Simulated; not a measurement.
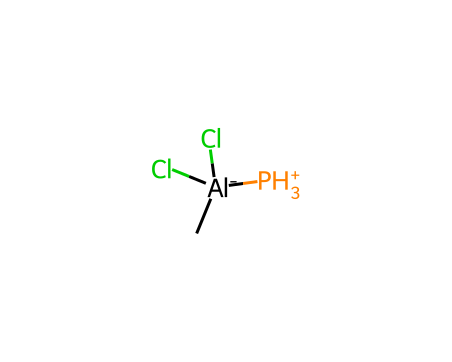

The picture comes from a calculation with the program.

Skeletal drawing of a molecule.

Write the SMILES.

Answer. [CH3][Al-]([PH3+])([Cl])[Cl]

What is the molecular formula?

Answer. CH6AlCl2P.

An optimisation with PBE0-D4/def2-TZVP gave a structure of which point group?

Answer. Cs.

Time and hardware: the PBE0-D4/def2-TZVP relaxation behind this (11 atoms in its input) took 37 s on 4 threads of Arm Neoverse V2. The host was shared, so the time is rough. The program was a development build.
